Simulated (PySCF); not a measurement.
## C3H9FGe: geometry relaxation

- system: C3H9FGe, SMILES [CH3][Ge]([CH3])([CH3])[F]
- method: PBE0-D3(BJ)/def2-SVP geometry optimisation, gas phase (PySCF 2.14.0)

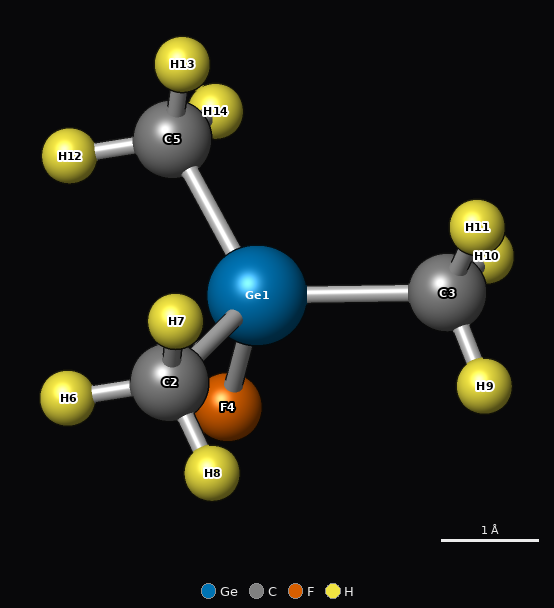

Figure 1. The input geometry (ball-and-stick view, seen at a tilt; atoms are numbered from 1 in the order of the input). Sticks mark near contacts.

**Summary**

```csv
quantity,value
outcome,converged
total energy,−2295.723490 hartree
dipole moment,2.59 D
point group,C3
hardware,"1 CPU thread, shared host"
wall time,61 s
peak memory,0.69 GiB
```

**Input file**
```
{"job": {"xc": "PBE0", "basis": "def2-SVP", "d3": "d3bj", "grid": 2, "kind": "geom", "shake": 0.01}, "charge": 0, "multiplicity": 1}
Ge    -0.103052     0.099743    -0.240854
C     -0.787841     1.284448     1.221978
C     -0.890921    -1.717469    -0.276957
F     -0.818942     0.870295    -1.698551
C      1.821269     0.245075    -0.626109
H     -0.475137     2.320269     1.051159
H     -0.379753     0.957656     2.181042
H     -1.851633     1.266866     1.258994
H     -1.957495    -1.670469    -0.222642
H     -0.569517    -2.230956    -1.165764
H     -0.530241    -2.285839     0.597002
H      2.121160     1.292800    -0.722071
H      2.370327    -0.175053     0.185343
H      2.045297    -0.271972    -1.528159
```

The first line tells a small driver script what to run in PySCF; the rest is the geometry in Å.

Launch command:
```bash
OMP_NUM_THREADS=1 python <driver script> task.json out
```

**Output**
```
step   0  E = -2295.71524838  max force = 0.031709
step   1  E = -2295.72140980  max force = 0.024393
step   2  E = -2295.72322620  max force = 0.003375
step   3  E = -2295.72343771  max force = 0.001518
step   4  E = -2295.72348292  max force = 0.000526
step   5  E = -2295.72348988  max force = 0.000254
optimisation converged
```

**Trajectory as extended XYZ (Å, eV, eV/Å), 6 frames, from step=0 to step=5**
```
14
Properties=species:S:1:pos:R:3:forces:R:3 step=0 energy=-62469.59382
Ge   -0.1031    0.0997   -0.2409   -0.8849   0.8908  -0.7357
C    -0.7878    1.2845    1.2220    1.6305  -0.6163  -0.6677
C    -0.8909   -1.7175   -0.2770    1.4462   0.7717   1.0847
F    -0.8189    0.8703   -1.6986    0.2710  -0.3573   0.5928
C     1.8213    0.2451   -0.6261   -1.3344   0.7562   0.6920
H    -0.4751    2.3203    1.0512    0.1507   0.0814  -0.1322
H    -0.3797    0.9577    2.1810    0.0274  -0.0578   0.3063
H    -1.8516    1.2669    1.2590   -1.2911  -0.1798   0.0040
H    -1.9575   -1.6705   -0.2226   -1.0835   0.1428  -0.0627
H    -0.5695   -2.2310   -1.1658    0.1605  -0.3666  -0.7447
H    -0.5302   -2.2858    0.5970   -0.0268  -0.0168  -0.0555
H     2.1212    1.2928   -0.7221   -0.1198   0.1974  -0.0643
H     2.3703   -0.1751    0.1853    0.7817  -0.5837   0.8865
H     2.0453   -0.2720   -1.5282    0.2723  -0.6620  -1.1035
14
Properties=species:S:1:pos:R:3:forces:R:3 step=1 energy=-62469.76148
Ge   -0.1744    0.1807   -0.3607    0.6885  -0.7476   1.2543
C    -0.4834    1.4577    1.0487   -0.3423   0.2527   0.1843
C    -1.0762   -1.4971   -0.0380   -0.2337  -0.2256  -0.2698
F    -0.8261    0.8320   -1.8062   -0.4740   0.4913  -1.0511
C     1.7109   -0.1154   -0.6693    0.2484   0.2210  -0.1992
H    -0.0614    2.4475    0.8242    0.0283  -0.0091  -0.0539
H    -0.0654    1.1126    2.0074    0.0308  -0.0603  -0.0742
H    -1.5728    1.5702    1.1796    0.0766   0.0700   0.0438
H    -2.1656   -1.3759    0.0660    0.0440   0.0274  -0.0199
H    -0.8817   -2.1585   -0.8991   -0.0823  -0.0090   0.0816
H    -0.6985   -1.9991    0.8626    0.0815   0.0487   0.0827
H     2.1857    0.8604   -0.8550    0.0879  -0.0404  -0.0418
H     2.2110   -0.5695    0.1987   -0.1065  -0.0223   0.0618
H     1.8892   -0.7563   -1.5453   -0.0472   0.0033   0.0013
14
Properties=species:S:1:pos:R:3:forces:R:3 step=2 energy=-62469.81090
Ge   -0.1617    0.1658   -0.3419    0.0499  -0.0697   0.0777
C    -0.4968    1.4710    1.0618   -0.1592  -0.0010  -0.0524
C    -1.0876   -1.5185   -0.0421   -0.0063  -0.0179  -0.1306
F    -0.8300    0.8373   -1.8290    0.0538  -0.0462   0.1359
C     1.7345   -0.1068   -0.6759    0.0246   0.1735  -0.0678
H    -0.0661    2.4537    0.8214    0.0409  -0.0344  -0.0447
H    -0.0737    1.1269    2.0174    0.0368  -0.0267  -0.0120
H    -1.5823    1.5973    1.1982    0.0319   0.0050  -0.0048
H    -2.1740   -1.3805    0.0587    0.0212   0.0565   0.0103
H    -0.9052   -2.1890   -0.8962   -0.0141   0.0058   0.0240
H    -0.7118   -2.0139    0.8657    0.0164   0.0353   0.0236
H     2.2208    0.8624   -0.8680   -0.0051  -0.0313  -0.0010
H     2.2254   -0.5654    0.1953   -0.0389  -0.0280   0.0271
H     1.9000   -0.7508   -1.5518   -0.0519  -0.0209   0.0146
14
Properties=species:S:1:pos:R:3:forces:R:3 step=3 energy=-62469.81666
Ge   -0.1551    0.1579   -0.3308   -0.0059  -0.0074  -0.0588
C    -0.5017    1.4660    1.0591   -0.0721   0.0006   0.0164
C    -1.0873   -1.5198   -0.0441    0.0211  -0.0383  -0.0384
F    -0.8230    0.8310   -1.8154    0.0222  -0.0191   0.0605
C     1.7375   -0.0993   -0.6746    0.0292   0.0781  -0.0047
H    -0.0626    2.4415    0.8053    0.0252  -0.0162  -0.0145
H    -0.0745    1.1243    2.0142    0.0122   0.0136   0.0043
H    -1.5856    1.5977    1.1943    0.0121   0.0024  -0.0032
H    -2.1710   -1.3646    0.0566    0.0050   0.0324   0.0140
H    -0.9115   -2.1936   -0.8959   -0.0056  -0.0013   0.0102
H    -0.7150   -2.0117    0.8677   -0.0159   0.0046   0.0038
H     2.2245    0.8679   -0.8699   -0.0089  -0.0139   0.0029
H     2.2252   -0.5615    0.1970    0.0024  -0.0165  -0.0041
H     1.8914   -0.7466   -1.5499   -0.0210  -0.0191   0.0116
14
Properties=species:S:1:pos:R:3:forces:R:3 step=4 energy=-62469.81789
Ge   -0.1510    0.1525   -0.3265   -0.0099   0.0059  -0.0270
C    -0.5058    1.4643    1.0586   -0.0044  -0.0232   0.0138
C    -1.0876   -1.5235   -0.0454    0.0268  -0.0127   0.0028
F    -0.8183    0.8261   -1.8087   -0.0024   0.0029  -0.0002
C     1.7419   -0.0944   -0.6734    0.0045   0.0106   0.0231
H    -0.0597    2.4339    0.7951    0.0074   0.0014  -0.0031
H    -0.0776    1.1298    2.0160   -0.0016   0.0150   0.0021
H    -1.5888    1.6009    1.1911   -0.0015   0.0034  -0.0054
H    -2.1688   -1.3528    0.0557   -0.0044   0.0100   0.0050
H    -0.9180   -2.2004   -0.8953   -0.0046  -0.0008  -0.0006
H    -0.7224   -2.0155    0.8691   -0.0146  -0.0036   0.0007
H     2.2271    0.8722   -0.8716   -0.0037   0.0020  -0.0024
H     2.2319   -0.5586    0.1962    0.0089  -0.0030  -0.0094
H     1.8884   -0.7451   -1.5474   -0.0004  -0.0081   0.0007
14
Properties=species:S:1:pos:R:3:forces:R:3 step=5 energy=-62469.81808
Ge   -0.1496    0.1503   -0.3258   -0.0006  -0.0017  -0.0074
C    -0.5069    1.4633    1.0575    0.0092  -0.0109   0.0068
C    -1.0879   -1.5249   -0.0449    0.0125  -0.0010   0.0067
F    -0.8165    0.8239   -1.8080   -0.0031   0.0027  -0.0052
C     1.7442   -0.0931   -0.6717   -0.0036  -0.0059   0.0130
H    -0.0580    2.4308    0.7905   -0.0014   0.0037   0.0005
H    -0.0803    1.1334    2.0171   -0.0040   0.0059   0.0003
H    -1.5899    1.6021    1.1869   -0.0028   0.0042  -0.0043
H    -2.1683   -1.3474    0.0558   -0.0033   0.0005  -0.0007
H    -0.9215   -2.2033   -0.8942   -0.0041  -0.0002  -0.0017
H    -0.7276   -2.0179    0.8709   -0.0058  -0.0014   0.0001
H     2.2271    0.8741   -0.8721   -0.0013   0.0025  -0.0036
H     2.2370   -0.5566    0.1965    0.0038   0.0022  -0.0032
H     1.8895   -0.7454   -1.5449    0.0045  -0.0006  -0.0014
```

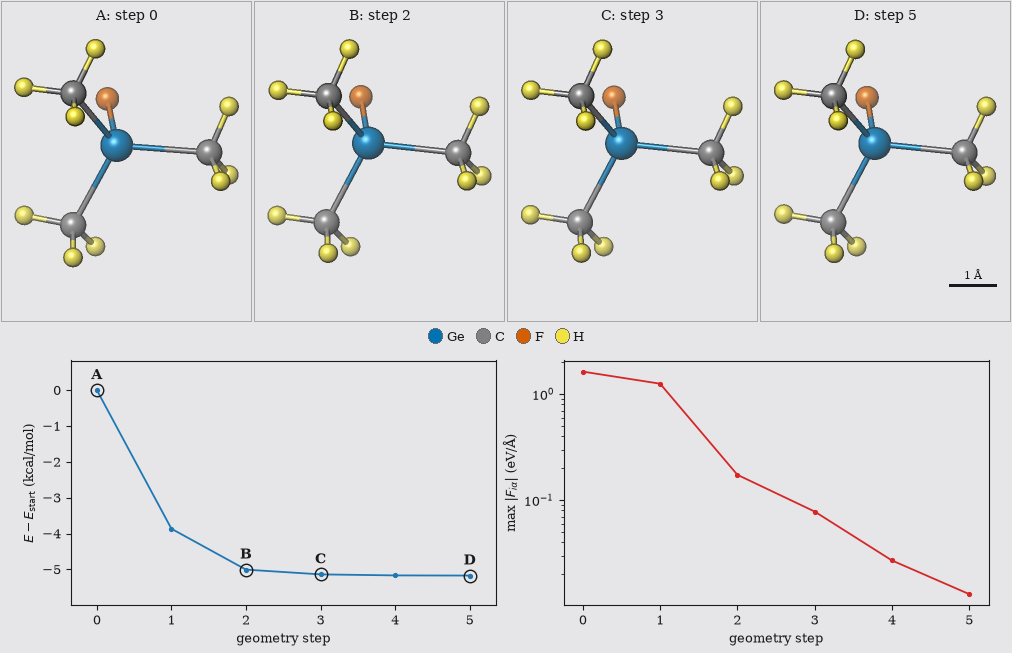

Figure 2. Frames of the relaxation (ball-and-stick view, seen at a tilt) above the curves, on which the letters mark them (steps are counted from 0).

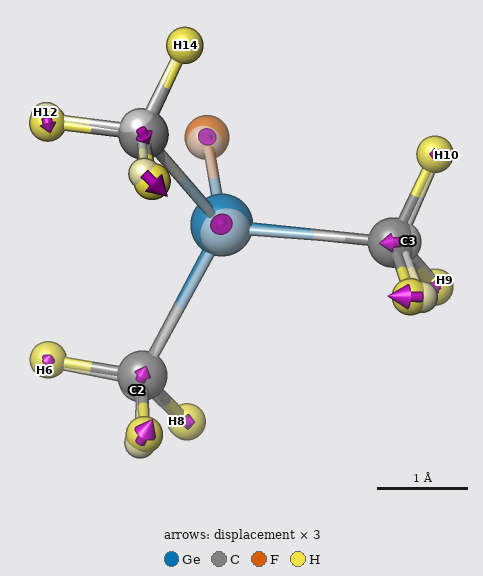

Figure 3. Start (faint) and end (solid) with the displacements as pink arrows, magnified 3 times (ball-and-stick view, seen at a tilt). The two geometries are laid on each other by the best rigid fit. The energy falls by 5.17 kcal/mol in 5 geometry steps. Largest force component: 1.6 eV/Å at the start, 0.013 eV/Å at the end. H11 moves most after the best rigid fit: 0.13 Å. Largest moves by element: H 0.13 Å, Ge 0.11 Å, C 0.08 Å, F 0.08 Å. Distances before and after: Ge1–C2 2.003 → 1.940 Å, Ge1–C3 1.981 → 1.941 Å, Ge1–F4 1.798 → 1.759 Å, C2–H8 1.065 → 1.099 Å. Among the angles that change: C2–Ge1–F4 101.7° → 105.8°, F4–Ge1–C5 101.5° → 105.5°, C3–Ge1–C5 116.9° → 112.9°. (Atoms are counted from 1 in the order of the input.)

Hardware used: one thread of Arm Neoverse V1. The machine was shared with other jobs.
